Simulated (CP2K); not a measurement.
# C2H3S (SMILES C[C]=S): a chain of runs, part 2 of 3

CP2K 2026.2. Earlier steps stand in the parts before.

### Step 4. The singlet cation: a geometry optimisation at GFN2-xTB (run 3)

File calc.inp:

```
&GLOBAL
  PROJECT_NAME calc
  RUN_TYPE GEO_OPT
  PRINT_LEVEL LOW
&END

&MOTION
  &GEO_OPT
    OPTIMIZER LBFGS
    MAX_ITER 100
    MAX_FORCE 4.5E-04
    RMS_FORCE 3.0E-04
  &END
  &PRINT
    &TRAJECTORY
      &EACH
        GEO_OPT 1
      &END
    &END
    &FORCES ON
      &EACH
        GEO_OPT 1
      &END
    &END
    &RESTART OFF
    &END
    &RESTART_HISTORY OFF
    &END
  &END
&END

&FORCE_EVAL
  METHOD Quickstep
  &DFT
    CHARGE 1
    MULTIPLICITY 1
    &QS
      METHOD XTB
      EPS_DEFAULT 1.0E-10
      &XTB
        GFN_TYPE TBLITE
        &TBLITE
          METHOD GFN2
        &END
        CHECK_ATOMIC_CHARGES F
      &END
    &END
    &POISSON
      PERIODIC NONE
      POISSON_SOLVER ANALYTIC
    &END
    # self-consistent field
    &SCF
      SCF_GUESS ATOMIC
      EPS_SCF 1.0E-07
      MAX_SCF 150
      ADDED_MOS 2
      &DIAGONALIZATION
        ALGORITHM STANDARD
      &END
      &MIXING
        METHOD DIRECT_P_MIXING
        ALPHA 0.4
      &END
    &END
    # extra output
    &PRINT
      &MOMENTS
        PERIODIC F
        REFERENCE COM
        MAX_MOMENT 1
      &END
      &MULLIKEN OFF
      &END
      &HIRSHFELD OFF
      &END
    &END
  &END
  # atoms, cell and kinds
  &SUBSYS
    &CELL
      ABC [angstrom] 19 18.5 18.2
      PERIODIC NONE
    &END
    &COORD
      C      9.055953     9.632308     8.909129
      C      9.612096     8.434000     9.525260
      S     10.983455     8.022852    10.181619
      H      8.015839     9.483185     8.619512
      H      9.637084     9.887688     8.020167
      H      9.117292    10.475687     9.600543
    &END
    &TOPOLOGY
      &CENTER_COORDINATES
      &END
    &END
  &END
&END
```

On the command line:

```bash
$ OMP_NUM_THREADS=1 cp2k.psmp -i calc.inp > calc.out 2>&1
```

Standard output:

```text
CP2K| version string:                                       CP2K version 2026.2
 CP2K| Input file name                                                  calc.inp

 GLOBAL| Basis set file name                                           BASIS_SET
 GLOBAL| Potential file name                                           POTENTIAL
 GLOBAL| Coordinate file name                                      __STD_INPUT__
 GLOBAL| Method name                                                        CP2K
 GLOBAL| Project name                                                       calc
 GLOBAL| Run type                                                        GEO_OPT
 GLOBAL| FFT library                                                       FFTW3
 GLOBAL| Diagonalization library                                       ScaLAPACK
 GLOBAL| Global print level                                                  LOW
 GLOBAL| Total number of message passing processes                             1
 GLOBAL| Number of threads for this process                                    1
 GLOBAL| CPU model name                                                  UNKNOWN

 GENERATE|  Preliminary Number of Bonds generated:                             0
 GENERATE|  Achieved consistency in connectivity generation.

                  #####   #####        #     #   #     #       #
                 #     # #     #      #    ##### #     #   # #####  ####
                 #     # #           #       #   ###   #       #   #    #
                 #     #  #####     #        #   #  #  #   #   #   ######
                 #   # #       #   #         #   #   # #   #   #   #
                 #    #  #     #  #          #   #  #  # # #   #    #   #
                  #### #  #####  #           #   ###   ##  #   #     ###

                                   GFN2-xTB
                                 Version 0.0

 TOTAL NUMBERS AND MAXIMUM NUMBERS

  Total number of            - Atomic kinds:                                   3
                             - Atoms:                                          6
                             - Shell sets:                                    10
                             - Shells:                                        10
                             - Primitive Cartesian functions:                 36
                             - Cartesian basis functions:                     21
                             - Spherical basis functions:                     20

  Maximum angular momentum of the orbital basis functions:                     2

 SCF PARAMETERS         Density guess:                                    ATOMIC
                        --------------------------------------------------------
                        max_scf:                                             150
                        max_scf_history:                                       0
                        max_diis:                                              4
                        --------------------------------------------------------
                        eps_scf:                                        1.00E-07
                        eps_scf_history:                                0.00E+00
                        eps_diis:                                       1.00E-01
                        eps_eigval:                                     1.00E-05
                        --------------------------------------------------------
                        level_shift [a.u.]:                             0.000000
                        added MOs                                        12    0
                        --------------------------------------------------------
                        Mixing method:                           DIRECT_P_MIXING
                        --------------------------------------------------------
                        Smear method:                                FERMI_DIRAC
                        Electronic temperature [K]:                        300.0
                        Electronic temperature [a.u.]:                  9.50E-04
                        Accuracy threshold:                             1.00E-06
                        --------------------------------------------------------
                        No outer SCF

 *******************************************************************************
 ***                     STARTING GEOMETRY OPTIMIZATION                      ***
 ***                                 L-BFGS                                  ***
 *******************************************************************************

 L-BFGS| RUNNING THE L-BFGS-B CODE
 L-BFGS| Machine precision = 2.220D-16

 L-BFGS| N =           18    M =            5
 L-BFGS| This problem is unconstrained.

 L-BFGS| At X0         0 variables are exactly at the bounds

 --------------------------
 OPTIMIZATION STEP:      1
 --------------------------

 Extrapolation method: initial_guess

 Number of electrons:                                                         16
 Number of occupied orbitals:                                                  8
 Number of molecular orbitals:                                                20

 Number of orbital functions:                                                 20
 Number of independent orbital functions:                                     20

 SCF WAVEFUNCTION OPTIMIZATION

[... 32 lines left out ...]
  Total energy:                                                -8.51440339996818
[... 43 lines left out ...]
  Repulsive potential energy:                                   0.77623642245482
[... 12 lines left out ...]
 TB_DIPOLE| Moment [a.u.]          -0.04211476       0.25099027      -0.10172128
[... 42 lines left out ...]
  Electronic entropic energy:                                  -0.00000000000000
[... 24 lines left out ...]
 OPT| Convergence limit for maximum step size                       0.0030000000
[... 48 lines left out ...]
  Core Hamiltonian energy:                                     -8.77966263156473
[... 12 lines left out ...]
 TB_DIPOLE| Ref. Point [Bohr]      19.26138866      16.11309028      18.35217003
[... 26 lines left out ...]
 OPT| Maximum gradient is converged                                           NO
[... 45 lines left out ...]
  Electronic entropic energy:                                  -0.00000000000000
[... 24 lines left out ...]
 OPT| Convergence limit for maximum step size                       0.0030000000
[... 48 lines left out ...]
  Core Hamiltonian energy:                                     -8.78115006446807
[... 12 lines left out ...]
 TB_DIPOLE| Ref. Point [Bohr]      19.28169478      16.03818026      18.38524057
[... 26 lines left out ...]
 OPT| Maximum gradient is converged                                           NO
[... 44 lines left out ...]
  Electronic entropic energy:                                  -0.00000000000000
[... 24 lines left out ...]
 OPT| Convergence limit for maximum step size                       0.0030000000
[... 47 lines left out ...]
  Core Hamiltonian energy:                                     -8.78258228921807
[... 12 lines left out ...]
 TB_DIPOLE| Ref. Point [Bohr]      19.27474457      16.00805947      18.39329843
[... 26 lines left out ...]
 OPT| Maximum gradient is converged                                           NO
[... 45 lines left out ...]
  Electronic entropic energy:                                  -0.00000000000000
[... 24 lines left out ...]
 OPT| Convergence limit for maximum step size                       0.0030000000
[... 47 lines left out ...]
  Core Hamiltonian energy:                                     -8.79181894854231
[... 12 lines left out ...]
 TB_DIPOLE| Ref. Point [Bohr]      19.24710742      15.94374409      18.40594218
[... 26 lines left out ...]
 OPT| Maximum gradient is converged                                           NO
[... 44 lines left out ...]
  Electronic entropic energy:                                  -0.00000000000000
[... 24 lines left out ...]
 OPT| Convergence limit for maximum step size                       0.0030000000
[... 46 lines left out ...]
  Core Hamiltonian energy:                                     -8.78848349761081
[... 12 lines left out ...]
 TB_DIPOLE| Ref. Point [Bohr]      19.24461655      15.94307776      18.40521423
[... 26 lines left out ...]
 OPT| Maximum gradient is converged                                           NO
[... 43 lines left out ...]
  Electronic entropic energy:                                  -0.00000000000000
[... 24 lines left out ...]
 OPT| Convergence limit for maximum step size                       0.0030000000
[... 46 lines left out ...]
  Core Hamiltonian energy:                                     -8.79147993062524
[... 12 lines left out ...]
 TB_DIPOLE| Ref. Point [Bohr]      19.22110371      15.93679617      18.39884734
[... 26 lines left out ...]
 OPT| Maximum gradient is converged                                           NO
[... 44 lines left out ...]
  Electronic entropic energy:                                  -0.00000000000000
[... 38 lines left out ...]
  *** SCF run converged in    11 steps ***
[... 13 lines left out ...]
 TB_DIPOLE| Dipole type                                             non-periodic
[... 26 lines left out ...]
 OPT| Convergence limit for maximum gradient                        0.0004500000
[... 41 lines left out ...]
  Non-self consistent dispersion energy:                        0.00000012733162
[... 20 lines left out ...]
 OPT| Total energy [hartree]                                       -8.5461682809
[... 49 lines left out ...]
  *** SCF run converged in     9 steps ***
[... 13 lines left out ...]
 TB_DIPOLE| Dipole type                                             non-periodic
[... 26 lines left out ...]
 OPT| Convergence limit for maximum gradient                        0.0004500000
[... 40 lines left out ...]
  Non-self consistent dispersion energy:                        0.00000012736481
[... 1 line left out ...]
  Electronic entropic energy:                                  -0.00000000000000
  Fermi energy:                                                -0.55450352649711

  Total energy:                                                -8.54617241833388
  Total energy (extrapolated to T->0):                         -8.54617241833388

 TB_DIPOLE| Dipole type                                             non-periodic
 TB_DIPOLE| Ref. Point [Bohr]      19.21726034      15.93884568      18.39672496
 TB_DIPOLE| Moment [a.u.]          -0.61977137       0.71832276      -0.48017266
 TB_DIPOLE| Moment [Debye]         -1.57530155       1.82579417      -1.22047706
 TB_DIPOLE| Derivative [a.u.]       0.00000000       0.00000000       0.00000000

 ENERGY| Total FORCE_EVAL ( QS ) energy [hartree]             -8.546172418333880

 L-BFGS| At iterate   16    f= -8.54617D+00    |proj g|=  2.47194D-04

 OPT| **************************************************************************
 OPT| Step number                                                             16
 OPT| Optimization method                                                  LBFGS
 OPT| Total energy [hartree]                                       -8.5461724183
 OPT| Effective energy change [hartree]                            -0.0000007908
 OPT| Decrease in energy                                                     YES
 OPT| Used time [s]                                                        0.020
 OPT|
 OPT| Maximum step size                                             0.0022126632
 OPT| Convergence limit for maximum step size                       0.0030000000
 OPT| Maximum step size is converged                                         YES
 OPT|
 OPT| RMS step size                                                 0.0010957999
 OPT| Convergence limit for RMS step size                           0.0015000000
 OPT| RMS step size is converged                                             YES
 OPT|
 OPT| Maximum gradient                                              0.0002471939
 OPT| Convergence limit for maximum gradient                        0.0004500000
 OPT| Maximum gradient is converged                                          YES
 OPT|
 OPT| RMS gradient                                                  0.0001143053
 OPT| Convergence limit for RMS gradient                            0.0003000000
 OPT| RMS gradient is converged                                              YES
 OPT| **************************************************************************
 OPT| Estimated peak process memory after this step [MiB]                    141

 *******************************************************************************
 ***                    GEOMETRY OPTIMIZATION COMPLETED                      ***
 *******************************************************************************

 write_final_structure: Optimization converged, writing XYZ file gladly:
  calc-FINAL-1_16.xyz

 write_final_structure: Optimization converged, writing CIF file gladly:
  calc-FINAL-1_16.cif

 write_final_structure: Done!

                    Reevaluating energy at the minimum

 Extrapolation method: ASPC

 Number of electrons:                                                         16
 Number of occupied orbitals:                                                  8
 Number of molecular orbitals:                                                20

 Number of orbital functions:                                                 20
 Number of independent orbital functions:                                     20

 SCF WAVEFUNCTION OPTIMIZATION

  Step     Update method      Time    Convergence         Total energy    Change
  ------------------------------------------------------------------------------
     1 TBLite/Diag 0.40E+00    0.0     0.00000001        -8.5461724183 -8.55E+00

  *** SCF run converged in     1 steps ***

  Core Hamiltonian energy:                                     -8.79159661506885
  Repulsive potential energy:                                   0.14249395536089
  Electrostatic energy:                                         0.10489246860570
  Self-consistent dispersion energy:                           -0.00196235459643
  Non-self consistent dispersion energy:                        0.00000012736481
  Correction for halogen bonding:                               0.00000000000000
  Electronic entropic energy:                                  -0.00000000000000
  Fermi energy:                                                -0.55450352601192

  Total energy:                                                -8.54617241833388
  Total energy (extrapolated to T->0):                         -8.54617241833388

 TB_DIPOLE| Dipole type                                             non-periodic
 TB_DIPOLE| Ref. Point [Bohr]      19.21726034      15.93884568      18.39672496
 TB_DIPOLE| Moment [a.u.]          -0.61977141       0.71832282      -0.48017270
 TB_DIPOLE| Moment [Debye]         -1.57530164       1.82579431      -1.22047714
 TB_DIPOLE| Derivative [a.u.]       0.00000000       0.00000000       0.00000000

 ENERGY| Total FORCE_EVAL ( QS ) energy [hartree]             -8.546172418333878

 MEMORY| Estimated peak process memory [MiB]                                 141

 -------------------------------------------------------------------------------
 -                                                                             -
 -                                T I M I N G                                  -
 -                                                                             -
 -------------------------------------------------------------------------------
 SUBROUTINE                       CALLS  ASD         SELF TIME        TOTAL TIME
                                MAXIMUM       AVERAGE  MAXIMUM  AVERAGE  MAXIMUM
 CP2K                                 1  1.0    0.003    0.003    0.506    0.506
 cp_geo_opt                           1  2.0    0.000    0.000    0.499    0.499
 geoopt_lbfgs                         1  3.0    0.001    0.001    0.499    0.499
 cp_eval_at                          20  5.0    0.003    0.003    0.491    0.491
 cp_opt_gopt_step                    16  4.0    0.003    0.003    0.490    0.490
 qs_forces                           19  6.0    0.001    0.001    0.480    0.480
 qs_energies                         20  6.9    0.001    0.001    0.454    0.454
 scf_env_do_scf                      20  7.9    0.001    0.001    0.353    0.353
 scf_env_do_scf_inner_loop          218  9.0    0.040    0.040    0.352    0.352
 qs_scf_new_mos                     218 10.0    0.002    0.002    0.241    0.241
 cp_dbcsr_plus_fm_fm_t              257 11.8    0.003    0.003    0.161    0.161
 calculate_dm_sparse                238 11.0    0.001    0.001    0.150    0.150
 dbcsr_multiply_generic             342 13.0    0.010    0.010    0.146    0.146
 make_m2s                           684 14.0    0.005    0.005    0.069    0.069
 init_scf_run                        20  7.9    0.000    0.000    0.066    0.066
 -------------------------------------------------------------------------------

 -------------------------------------------------------------------------------
```

It took 0.75 s on 1 thread of Arm Neoverse V1, shared host.

The path in brief:

| step | energy from the first frame kept (eV) | largest force (eV/Å) |
| --- | --- | --- |
| 1 | 0.0000 | 2.8367 |
| 2 | -0.1601 | 1.6908 |
| 3 | -0.3408 | 0.9932 |
| 4 | -0.4265 | 1.1167 |
| 5 | -0.4641 | 1.0824 |
| 6 | -0.4971 | 0.9138 |
| 7 | -0.5544 | 1.5226 |
| 8 | -0.5714 | 1.5746 |
| 9 | -0.5884 | 0.3417 |
| 10 | -0.5932 | 0.2905 |
| 11 | -0.6006 | 0.2405 |
| 12 | -0.6044 | 0.1501 |
| 13 | -0.6052 | 0.1156 |
| 14 | -0.6056 | 0.0420 |
| 15 | -0.6057 | 0.0165 |
| 16 | -0.6057 | 0.0168 |
| 17 | -0.6057 | 0.0168 |

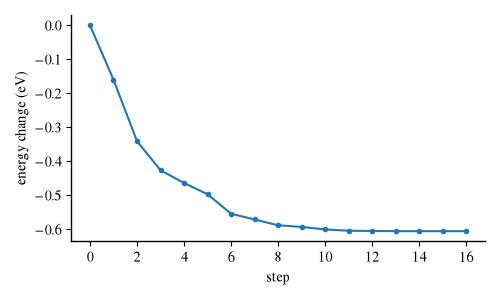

Energy along the run.

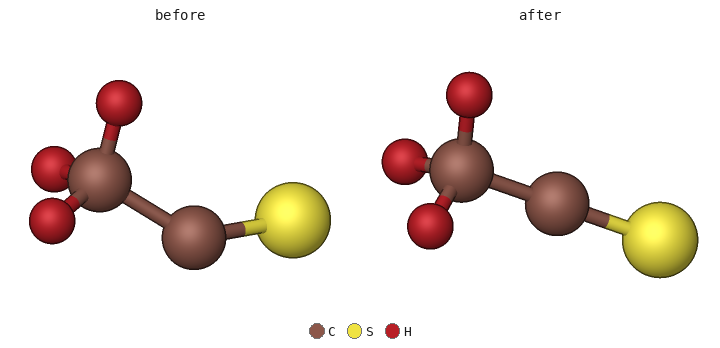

Before and after, at one scale.

After the run. Bond lengths: C1–C2 1.395 Å, C2–S3 1.502 Å, C1–H4 1.097 Å, C1–H5 1.097 Å, C1–H6 1.097 Å. Angles: C1–C2–S3 179.9°, C2–C1–H4 110.7°, C2–C1–H5 110.8°, C2–C1–H6 110.8°, H4–C1–H5 108.1°, H4–C1–H6 108.1°, H5–C1–H6 108.2°.

(Part 2 of 3 ends here.)
